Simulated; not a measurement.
## I on W(110): change of the work function

How does one ordered layer of I (hollow site) change the work function of W(110), and what dipole does each adsorbate carry?

Main program and level: unnamed code; plane-wave DFT, PBE, built-in PAW.

### 1. The structure

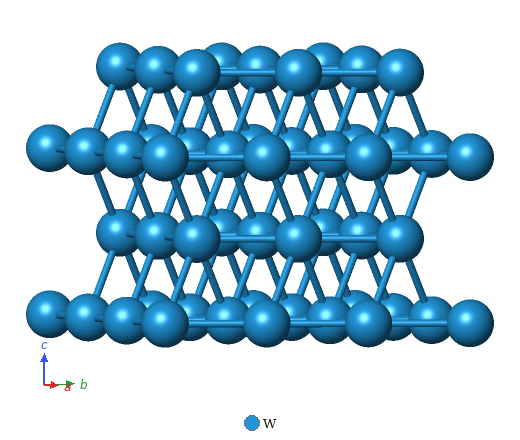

The cell as given, from the side, with the c axis up (tungsten blue). 3×3×1 cells are drawn. Some periodic images of atoms are drawn too.

The cell holds 4 atoms: 4 W. Cell: a = 2.737 Å, b = 2.737 Å, c = 24.703 Å, α = 90.0°, β = 90.0°, γ = 70.5°. Vacuum lies along c.

### 2. The clean slab

The bare slab comes first, as the zero from which every change is counted. The two lowest layers are held at bulk places and the upper ones relax. The dipole correction removes the false field that a one-sided slab makes across the periodic vacuum, so each face gets a flat vacuum level of its own.

input.yaml reads:

```yaml
crystal:
  lattice:
    - [2.2344574285, -1.58, 0.0]
    - [2.2344574285, 1.58, 0.0]
    - [0.0, 0.0, 24.7033722856]
  atoms:
    - { symbol: W, position: [0.0, 0.0, 0.3643227287] }
    - { symbol: W, position: [0.5, 0.5, 0.4547742429] }
    - { symbol: W, position: [0.0, 0.0, 0.5452257571] }
    - { symbol: W, position: [0.5, 0.5, 0.6356772713] }
kpoints:
  mp_grid: { grid: [12, 12, 1] }
hamiltonian:
  xc: pbe
scf:
  occupations: { method: fermi_dirac, width: 0.1 }
  convergence: { dr2_threshold: 1.0e-08 }
efield:
  axis: 3
  dipole_correction: true
  ramp_position: 0.97
  ramp_width: 0.06
relax:
  f_tol: 0.02
  max_steps: 60
  constraints: [{ sites: [0, 1] }]
output:
  write_potential: true
  write_density: true
  volumetric_format: npy
```

The run is started by

```
dft run input.yaml --threads 4 --pin off --max-ram 6144MiB --backend cpu --events-out ev --progress --plain --runs-dir out
```

Numbers of over 12 decimals in the logs are rounded to 6 here.

Output:

```text
Engine: dft, x86_64-unknown-linux-gnu
Pseudopotentials: kind: paw
Pseudopotential: W, paw, valence charge 14, recommended cutoff 420 eV (normal), W.paw
Functional definition: PBE
  parameter kappa = 0.804
  parameter beta = 0.066725
  exchange = pbe_x(kappa = kappa, mu = beta*pi^2/3)
  correlation = pbe_c(beta = beta)
Crystal: 4 atoms, lattice volume = 174.428 Å³
Basis set: ecut = 420 eV, 3461 PW (Γ), exchange–correlation on 40×40×360 points (8 copies of the dense FFT grid, shifted against one another)
Bands: 34, of which v1, the nominal top of the filled ones, is band 28 counted from 1 (27 counted from 0)
Symmetry: 4 space group operations
k-points: 43 of 144
Non-local potential: W, projectors of the file, l = 0: 3, l = 1: 2, l = 2: 2, l = 3: 1
PAW form: soft (Blöchl's): semilocal exchange-correlation on the pseudo side does not see the compensation charge
PAW one-centre angular grid: W, 590 points (default); XC on 64 Gauss nodes
Initial density: superposition of atomic densities (neutral atoms: chi_scale 0, normalization atom), corrected by the library's trained network
Initial wavefunctions: pseudopotential atomic-orbital guess
Functional: x = pbe(κ = 0.804, μ = 0.219515), c = pbe(β = 0.066725)
SCF iter   1: F=—  HF=-41536.547941 eV  |F-HF|=—  |Δ(HF+E_count)|=         —  Δρ=9.69e-3  dr2=1.99e0  ethr=1.77e-3  p=0.000 e·Å  D=2.38e-13 V/Å  ΔV_dip=-0.00 eV  dr2_dipole=2.75e-7  V_vac-E_F(+/−)=5.06/5.06 eV  ⟨swp⟩=7.9  Hψ=15776  notcnv=0  defer=16
efield: sawtooth ramp at fractional position 0.9700 (set: `efield.ramp_position`, or a place that a band, a saddle search or an elastic batch's reference lends), width 0.0600; the density the first Hamiltonian is built on has a dipole p = 0.000 e·Å; the dipole correction subtracts the counter field D = 2.38e-13 V/Å, which shifts the + side's vacuum level by -0.00 eV against the − side's; the planar-averaged density in the ramp window peaks in size at 1.1e-5 e/Å³
automatic band count: the SCF goes on with 40 bands, as 34 were too few: the levels above may hold too much charge
preconditioner: auto → LDOS  [metal: Δε(μ)=0.044 eV  Ē_g=6.098 eV  σ=0.100 eV  W_gap=0.11  n_scr=16 (ndim 8)  ℏωp=13.8 eV  f_vac=0.562  D(μ)=3.18/eV (n_scr^D=14)  β→1.0]
SCF iter   2: F=—  HF=-41536.463458 eV  |F-HF|=—  |Δ(HF+E_count)|=   8.45e-2  Δρ=3.80e-3  dr2=1.53e-1  ethr=1.77e-3  p=-0.000 e·Å  D=-1.41e-5 V/Å  ΔV_dip=0.00 eV  dr2_dipole=9.43e-8  V_vac-E_F(+/−)=4.91/4.91 eV  ⟨swp⟩=2.0  Hψ=2409  notcnv=0  defer=46
SCF iter   3: F=—  HF=-41536.454053 eV  |F-HF|=—  |Δ(HF+E_count)|=   9.40e-3  Δρ=7.33e-4  dr2=4.77e-3  ethr=2.73e-4  p=-0.000 e·Å  D=-5.83e-6 V/Å  ΔV_dip=0.00 eV  dr2_dipole=2.38e-8  V_vac-E_F(+/−)=4.90/4.90 eV  ⟨swp⟩=1.9  Hψ=2195  notcnv=0  defer=48
SCF iter   4: F=—  HF=-41536.453645 eV  |F-HF|=—  |Δ(HF+E_count)|=   4.08e-4  Δρ=2.26e-4  dr2=2.83e-4  ethr=8.51e-6  p=-0.000 e·Å  D=-2.80e-6 V/Å  ΔV_dip=0.00 eV  dr2_dipole=3.78e-9  V_vac-E_F(+/−)=4.90/4.90 eV  ⟨swp⟩=2.2  Hψ=2210  notcnv=0  defer=48
SCF iter   5: F=—  HF=-41536.453617 eV  |F-HF|=—  |Δ(HF+E_count)|=   2.83e-5  Δρ=8.21e-5  dr2=9.88e-6  ethr=5.05e-7  p=-0.000 e·Å  D=-1.58e-6 V/Å  ΔV_dip=0.00 eV  dr2_dipole=4.14e-10  V_vac-E_F(+/−)=4.90/4.90 eV  ⟨swp⟩=2.8  Hψ=2489  notcnv=0  defer=48
SCF iter   6: F=—  HF=-41536.453677 eV  |F-HF|=—  |Δ(HF+E_count)|=   6.00e-5  Δρ=1.85e-5  dr2=1.78e-6  ethr=1.76e-8  p=-0.000 e·Å  D=-3.86e-7 V/Å  ΔV_dip=0.00 eV  dr2_dipole=1.14e-13  V_vac-E_F(+/−)=4.90/4.90 eV  ⟨swp⟩=3.0  Hψ=2816  notcnv=0  defer=46
SCF iter   7: F=—  HF=-41536.453677 eV  |F-HF|=—  |Δ(HF+E_count)|=   1.78e-7  Δρ=5.89e-6  dr2=9.95e-8  ethr=3.18e-9  p=-0.000 e·Å  D=-1.01e-7 V/Å  ΔV_dip=0.00 eV  dr2_dipole=5.37e-13  V_vac-E_F(+/−)=4.90/4.90 eV  ⟨swp⟩=2.1  Hψ=2209  notcnv=0  defer=46
SCF iter   8: F=—  HF=-41536.453677 eV  |F-HF|=—  |Δ(HF+E_count)|=   1.72e-7  Δρ=2.08e-6  dr2=1.13e-8  ethr=1.79e-11  p=-0.000 e·Å  D=-5.36e-8 V/Å  ΔV_dip=0.00 eV  dr2_dipole=2.43e-13  V_vac-E_F(+/−)=4.90/4.90 eV  ⟨swp⟩=12.3  Hψ=12531  notcnv=0
SCF iter   9: F=-41536.453677 eV  HF=-41536.453677 eV  |F-HF|=2.94e-9  |Δ(HF+E_count)|=   2.50e-9  Δρ=6.34e-7  dr2=1.01e-9  ethr=1.79e-11  p=-0.000 e·Å  D=-1.42e-8 V/Å  ΔV_dip=0.00 eV  dr2_dipole=1.95e-17  V_vac-E_F(+/−)=4.90/4.90 eV  ⟨swp⟩=10.8  Hψ=10717  notcnv=0
SCF 1 converged in 9 iterations: F = -41536.453677 eV  dr2 = 1.01e-9
  greatest PAW one-centre occupation: 1.000 electrons in one spin orbital (limit 2), on the W atom at site 0 (counted from 0), in its partial waves of l = 0
relax step   1: F+E_penalty+E_count = -41536.45367728 eV  Δ(F+E_penalty+E_count) = +0.000e0 eV  max|allowed force component| = 6.535e-1 eV/Å  Δτ_max = 0.0000 Å  (9 SCF iters, accepted)
Bands: 40, of which v1, the nominal top of the filled ones, is band 28 counted from 1 (27 counted from 0)
Initial density: handed on by an earlier stage of this run
Initial wavefunctions: those handed on with the density
iter 1 solved again at ethr=9.58e-4 eV; its pass at ethr=3.10e-3 eV (dr2=5.36e-1 eV) is discarded
SCF iter   1: F=—  HF=-41536.451068 eV  |F-HF|=—  |Δ(HF+E_count)|=         —  Δρ=7.55e-3  dr2=5.51e-1  ethr=9.58e-4  p=-0.000 e·Å  D=-4.96e-7 V/Å  ΔV_dip=0.00 eV  dr2_dipole=8.25e-2  V_vac-E_F(+/−)=4.92/4.92 eV  ⟨swp⟩=1.6  Hψ=6453  notcnv=0  defer=49
efield: sawtooth ramp at fractional position 0.9700 (set: `efield.ramp_position`, or a place that a band, a saddle search or an elastic batch's reference lends), width 0.0600; the density the first Hamiltonian is built on has a dipole p = -0.000 e·Å; the dipole correction subtracts the counter field D = -4.96e-7 V/Å, which shifts the + side's vacuum level by +0.00 eV against the − side's; the planar-averaged density in the ramp window peaks in size at 4.2e-6 e/Å³
preconditioner: auto → LDOS  [metal: Δε(μ)=0.008 eV  Ē_g=6.108 eV  σ=0.100 eV  W_gap=0.02  n_scr=16 (ndim 8)  ℏωp=13.8 eV  f_vac=0.561  D(μ)=3.03/eV (n_scr^D=12)  β→1.0]
SCF iter   2: F=—  HF=-41536.439070 eV  |F-HF|=—  |Δ(HF+E_count)|=   1.20e-2  Δρ=5.12e-3  dr2=1.98e-1  ethr=9.58e-4  p=0.007 e·Å  D=7.37e-3 V/Å  ΔV_dip=-0.18 eV  dr2_dipole=2.51e-3  V_vac-E_F(+/−)=4.72/4.90 eV  ⟨swp⟩=2.7  Hψ=2768  notcnv=0  defer=49
SCF iter   3: F=—  HF=-41536.411548 eV  |F-HF|=—  |Δ(HF+E_count)|=   2.75e-2  Δρ=1.14e-3  dr2=8.40e-3  ethr=3.53e-4  p=0.005 e·Å  D=5.11e-3 V/Å  ΔV_dip=-0.13 eV  dr2_dipole=6.86e-5  V_vac-E_F(+/−)=4.79/4.91 eV  ⟨swp⟩=2.4  Hψ=2949  notcnv=0  defer=49
[...]
SCF iter   4: F=—  HF=-41536.466244 eV  |F-HF|=—  |Δ(HF+E_count)|=   1.02e-3  Δρ=1.79e-4  dr2=1.18e-4  ethr=9.14e-6  p=0.004 e·Å  D=3.68e-3 V/Å  ΔV_dip=-0.09 eV  dr2_dipole=5.75e-7  V_vac-E_F(+/−)=4.81/4.90 eV  ⟨swp⟩=2.5  Hψ=2483  notcnv=0  defer=49
SCF iter   5: F=—  HF=-41536.466261 eV  |F-HF|=—  |Δ(HF+E_count)|=   1.70e-5  Δρ=5.43e-5  dr2=8.97e-6  ethr=2.11e-7  p=0.003 e·Å  D=3.19e-3 V/Å  ΔV_dip=-0.08 eV  dr2_dipole=8.64e-7  V_vac-E_F(+/−)=4.82/4.90 eV  ⟨swp⟩=2.2  Hψ=2723  notcnv=0  defer=49
SCF iter   6: F=—  HF=-41536.466316 eV  |F-HF|=—  |Δ(HF+E_count)|=   5.47e-5  Δρ=1.68e-5  dr2=2.41e-6  ethr=1.60e-8  p=0.003 e·Å  D=2.93e-3 V/Å  ΔV_dip=-0.07 eV  dr2_dipole=2.52e-8  V_vac-E_F(+/−)=4.83/4.90 eV  ⟨swp⟩=2.8  Hψ=3011  notcnv=0  defer=49
SCF iter   7: F=—  HF=-41536.466316 eV  |F-HF|=—  |Δ(HF+E_count)|=   9.84e-8  Δρ=6.68e-6  dr2=1.22e-7  ethr=4.30e-9  p=0.003 e·Å  D=2.81e-3 V/Å  ΔV_dip=-0.07 eV  dr2_dipole=1.59e-9  V_vac-E_F(+/−)=4.83/4.90 eV  ⟨swp⟩=2.0  Hψ=2145  notcnv=0  defer=49
SCF iter   8: F=—  HF=-41536.466316 eV  |F-HF|=—  |Δ(HF+E_count)|=   1.35e-7  Δρ=2.67e-6  dr2=2.96e-8  ethr=2.18e-10  p=0.003 e·Å  D=2.77e-3 V/Å  ΔV_dip=-0.07 eV  dr2_dipole=7.82e-10  V_vac-E_F(+/−)=4.83/4.90 eV  ⟨swp⟩=3.0  Hψ=3077  notcnv=0  defer=49
SCF iter   9: F=-41536.466316 eV  HF=-41536.466316 eV  |F-HF|=3.67e-9  |Δ(HF+E_count)|=   1.99e-8  Δρ=7.34e-7  dr2=1.32e-9  ethr=1.79e-11  p=0.003 e·Å  D=2.76e-3 V/Å  ΔV_dip=-0.07 eV  dr2_dipole=5.70e-13  V_vac-E_F(+/−)=4.83/4.90 eV  ⟨swp⟩=11.2  Hψ=11238  notcnv=0
SCF 3 converged in 9 iterations: F = -41536.466316 eV  dr2 = 1.32e-9
relax step   3: F+E_penalty+E_count = -41536.46631625 eV  Δ(F+E_penalty+E_count) = -1.264e-2 eV  max|allowed force component| = 9.000e-2 eV/Å  Δτ_max = 0.0345 Å  (9 SCF iters, accepted)
SCF iter   1: F=—  HF=-41536.467006 eV  |F-HF|=—  |Δ(HF+E_count)|=         —  Δρ=7.95e-4  dr2=4.51e-3  ethr=1.73e-4  p=0.003 e·Å  D=2.76e-3 V/Å  ΔV_dip=-0.07 eV  dr2_dipole=5.29e-4  V_vac-E_F(+/−)=4.83/4.90 eV  ⟨swp⟩=2.1  Hψ=2956  notcnv=0  defer=49
efield: sawtooth ramp at fractional position 0.9700 (set: `efield.ramp_position`, or a place that a band, a saddle search or an elastic batch's reference lends), width 0.0600; the density the first Hamiltonian is built on has a dipole p = 0.003 e·Å; the dipole correction subtracts the counter field D = 2.76e-3 V/Å, which shifts the + side's vacuum level by -0.07 eV against the − side's; the planar-averaged density in the ramp window peaks in size at 2.5e-6 e/Å³
preconditioner: auto → LDOS  [metal: Δε(μ)=0.042 eV  Ē_g=6.069 eV  σ=0.100 eV  W_gap=0.10  n_scr=16 (ndim 8)  ℏωp=13.8 eV  f_vac=0.561  D(μ)=3.08/eV (n_scr^D=14)  β→1.0]
SCF iter   2: F=—  HF=-41536.466781 eV  |F-HF|=—  |Δ(HF+E_count)|=   2.25e-4  Δρ=3.58e-4  dr2=1.22e-3  ethr=8.05e-6  p=0.002 e·Å  D=2.05e-3 V/Å  ΔV_dip=-0.05 eV  dr2_dipole=4.65e-5  V_vac-E_F(+/−)=4.85/4.90 eV  ⟨swp⟩=2.0  Hψ=2582  notcnv=0  defer=49
SCF iter   3: F=—  HF=-41536.466695 eV  |F-HF|=—  |Δ(HF+E_count)|=   8.52e-5  Δρ=1.37e-4  dr2=1.44e-4  ethr=2.17e-6  p=0.002 e·Å  D=2.31e-3 V/Å  ΔV_dip=-0.06 eV  dr2_dipole=1.26e-5  V_vac-E_F(+/−)=4.84/4.90 eV  ⟨swp⟩=2.0  Hψ=2277  notcnv=0  defer=49
SCF iter   4: F=—  HF=-41536.466675 eV  |F-HF|=—  |Δ(HF+E_count)|=   2.02e-5  Δρ=3.26e-5  dr2=6.82e-6  ethr=2.57e-7  p=0.002 e·Å  D=2.20e-3 V/Å  ΔV_dip=-0.05 eV  dr2_dipole=8.20e-7  V_vac-E_F(+/−)=4.84/4.90 eV  ⟨swp⟩=3.4  Hψ=3095  notcnv=0  defer=49
SCF iter   5: F=—  HF=-41536.466723 eV  |F-HF|=—  |Δ(HF+E_count)|=   4.76e-5  Δρ=1.10e-5  dr2=2.53e-7  ethr=1.22e-8  p=0.002 e·Å  D=2.19e-3 V/Å  ΔV_dip=-0.05 eV  dr2_dipole=5.37e-9  V_vac-E_F(+/−)=4.84/4.90 eV  ⟨swp⟩=2.5  Hψ=2375  notcnv=0  defer=49
SCF iter   6: F=—  HF=-41536.466723 eV  |F-HF|=—  |Δ(HF+E_count)|=   2.64e-7  Δρ=4.54e-6  dr2=3.52e-8  ethr=4.52e-10  p=0.002 e·Å  D=2.20e-3 V/Å  ΔV_dip=-0.05 eV  dr2_dipole=1.71e-10  V_vac-E_F(+/−)=4.84/4.90 eV  ⟨swp⟩=2.8  Hψ=3007  notcnv=0  defer=49
SCF iter   7: F=-41536.466723 eV  HF=-41536.466723 eV  |F-HF|=5.68e-9  |Δ(HF+E_count)|=   7.87e-8  Δρ=1.73e-6  dr2=9.39e-9  ethr=1.79e-11  p=0.002 e·Å  D=2.20e-3 V/Å  ΔV_dip=-0.05 eV  dr2_dipole=1.08e-12  V_vac-E_F(+/−)=4.84/4.90 eV  ⟨swp⟩=11.5  Hψ=11405  notcnv=0
SCF 4 converged in 7 iterations: F = -41536.466723 eV  dr2 = 9.39e-9
relax step   4: F+E_penalty+E_count = -41536.46672319 eV  Δ(F+E_penalty+E_count) = -4.069e-4 eV  max|allowed force component| = 1.129e-2 eV/Å  Δτ_max = 0.0139 Å  (7 SCF iters, accepted)
NSCF: frozen V_eff on 43 k-points
the band table was solved once a step of the walk had ended and its energy, with any forces and stress, was formed, with the checks that follow a solve (9077 applications of the Hamiltonian). They found nothing against the state; the energy, forces and stress were not computed again (output.eigenvalues in the input reference)
WARN: The output density's exchange-correlation potential varies sharply where the density is thin. Do not read a vacuum level from v_tot or v_xc, or from such a field of the output density. On a cell that repeats whose density bears no net charge and no dipole along the vacuum's axis use v_es (v_loc + v_h of the components); under efield.dipole_correction with no amplitude use v_es + v_field, which holds any externa [...]
SCF converged after 7 iterations
Free energy (F): -41536.466723 eV
Harris-Foulkes:  -41536.466723 eV  (|F-HF|=5.68e-9)
Internal energy: -41536.366955 eV  (E = F + TS)
E sigma→0 (E₀):  -41536.416839 eV
Entropy (-TS):   -0.099768 eV (-24.942 meV/atom)
Fermi energy:    5.203880 eV
Dipole field:    D = 0.002197 V/Å  (p = 0.002118 e·Å, saw-weighted, corrected)
Work function:   Φ+ = 4.8447 eV   Φ− = 4.8989 eV
Levels:          The Fermi level and band energies are counted from a zero that moves with the ramp; work functions are not
--- Per-component energies (eV) ---
  E_band       = -1291.057246
  E_kinetic    = 1792.505387
  E_local      = -71121.558173  (includes V_loc(G=0)·N_el)
  E_nonlocal   = 4.576205
  E_hartree    = 34741.224917
  E_xc         = -1063.352008
  E_vxc        = -949.335306  (∫ρ·V_xc dr)
  E_paw        = -34249.938995  (= ΣΔE_a)
  E_vpaw       = -499.704009  (= ΣTr[D̂ρ^β])
  E_aug_tail   = -0.000235  (compensation charges beyond the density's cutoff)
  E_efield     = 0.000002  (sawtooth field / dipole correction)
  E_vefield    = -0.001025  (∫n·V_field dr)
  E_ewald      = 28360.175944
  E_smearing   = -0.099768  (= −TS)
  E_closure    = 0.000000  (closes the sum)
  Σ components = -41536.466723   (vs F -41536.466723, Δ=0.00e0)
--- Forces (eV/Å), atoms counted from 1 ---
  atom   1  W      0.00000000     0.00000000     0.36117693
  atom   2  W      0.00000000    -0.00000000    -0.34159744
  atom   3  W      0.00000000    -0.00000000    -0.00830038
  atom   4  W      0.00000000    -0.00000000    -0.01129443
  max |Σ_I F_I| component: 1.53e-5 eV/Å
--- Band table (eV; the first three rows and the last of 43) ---
  k-point 0: bands = [... 24 lower, 3.7540, 3.7892, 3.9762, 4.5401, 4.8127, 5.7605, 6.0199, 6.9297, ... 8 higher]
  k-point 1: bands = [... 24 lower, 3.5720, 3.7614, 4.1231, 4.4811, 4.8136, 5.3411, 6.2452, 6.7515, ... 8 higher]
  k-point 2: bands = [... 24 lower, 3.3977, 3.5331, 3.9616, 4.3822, 4.9156, 5.2947, 6.6226, 6.6532, ... 8 higher]
  k-point 42: bands = [... 24 lower, 3.7933, 5.7375, 5.8442, 6.2645, 6.3571, 6.8712, 7.2505, 8.8378, ... 8 higher]
--- Relaxed structure (4 steps of the walk, 3 accepted, 0 SCFs on fresh bases) ---
  F+E_penalty+E_count = -41536.46672319 eV   max|allowed force component| = 1.129e-2 eV/Å
  atoms:
    - { symbol: W, position: [0.0, 0.0, 0.3643227287] }
    - { symbol: W, position: [0.5, 0.5, 0.4547742429] }
    - { symbol: W, position: [-6.653929971959807e-19, 6.653929971959807e-19, 0.546759] }
    - { symbol: W, position: [0.5, 0.5, 0.635499] }
```

Run time: 27 s. Hardware: 4 threads of Intel Xeon Platinum 8259CL at 2.50GHz (Skylake/Cascade Lake), shared host; peak memory 0.67 GiB.

Step by step:

```
step  energy less that of the first step (eV)  largest force component (eV/Å)
   1                                   0.0000                          0.6535
   2                                   0.0440                          1.3654
   3                                  -0.0126                          0.0900
   4                                  -0.0130                          0.0113
```

Relaxation step 2 was tried and not accepted.

The run keeps the 4 symmetry operations that it works with, so distortions that break them were not tested.

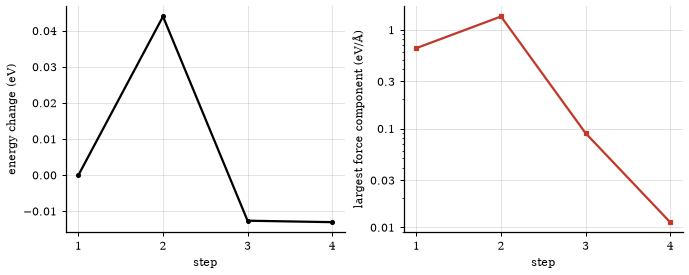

Energy and largest force along the relaxation.

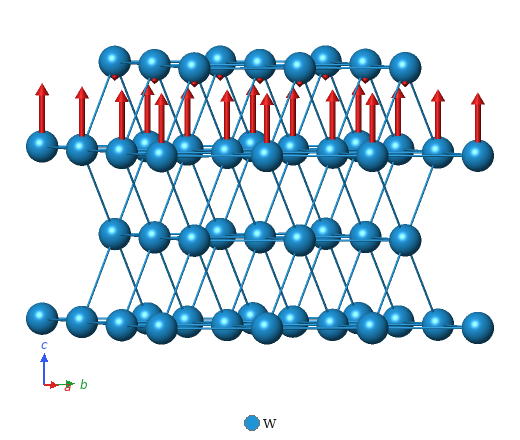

Displacements in the relaxation, exaggerated; the longest in the cell stands for 0.04 Å. 3×3×1 cells are drawn. Some periodic images of atoms are drawn too.

The atoms that moved most (Å):

```
atom     dx     dy     dz  length
  W3  0.000  0.000  0.038   0.038
```

Final coordinates:

```cif
data_structure
_symmetry_space_group_name_H-M 'P 1'
_symmetry_Int_Tables_number 1
_cell_length_a 2.7366
_cell_length_b 2.7366
_cell_length_c 24.7034
_cell_angle_alpha 90.000
_cell_angle_beta 90.000
_cell_angle_gamma 70.529
_cell_volume 174.43
loop_
_atom_site_label
_atom_site_type_symbol
_atom_site_fract_x
_atom_site_fract_y
_atom_site_fract_z
_atom_site_occupancy
W1 W 0.00000 0.00000 0.36432 1
W2 W 0.50000 0.50000 0.45477 1
W3 W 0.00000 0.00000 0.54676 1
W4 W 0.50000 0.50000 0.63550 1
```

Numbers from this step:

```yaml
energy_at_zero_smearing: -41536.4168 eV
work_function_upper_face: 4.845 eV
work_function_lower_face: 4.899 eV
dipole_along_the_normal: 0.002118 e·Å
step_between_the_vacuum_levels: -0.05428 eV
```

Running mean over 2.234 Å of the planar mean; the ramp of the sawtooth is left out. Table of electron's electrostatic potential energy less the Fermi level by z:

```
z (Å)  electron's electrostatic potential energy less the Fermi level (eV)
    4                                                                 4.90
    5                                                                 4.89
    6                                                                 4.75
    7                                                                 3.30
    8                                                                -5.75
    9                                                                -12.2
   10                                                                -12.6
   11                                                                -12.7
   12                                                                -12.5
   13                                                                -12.6
   14                                                                -13.0
   15                                                                -12.9
   16                                                                -11.5
   17                                                                -2.27
   18                                                                 4.06
   19                                                                 4.78
   20                                                                 4.84
   21                                                                 4.84
```

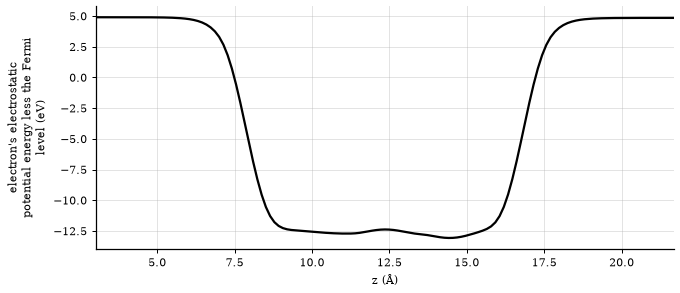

Electron's electrostatic potential energy less the Fermi level, plotted against z.

The relaxation took 4 steps and lowered the energy by 0.013 eV; the largest force on the free atoms ends at 0.011 eV/Å.

The work function of the upper face is 4.84 eV.

(Part 1 of 2 ends here.)

[Logs are printed without paths, hosts, clocks, repeated set-up lines and the standing remarks that a program may print on its own settings, such as how far it seeks lower states.]

[Hosts, paths, dates, database ids (printed as entryN), source tags and the programs' standing remarks are cut or masked in the printed files.]

[Maps of the electrostatic potential energy from the program leave out the sawtooth potential of an applied field or a dipole correction, so their vacuum need not be flat; planar profiles and work functions include it.]
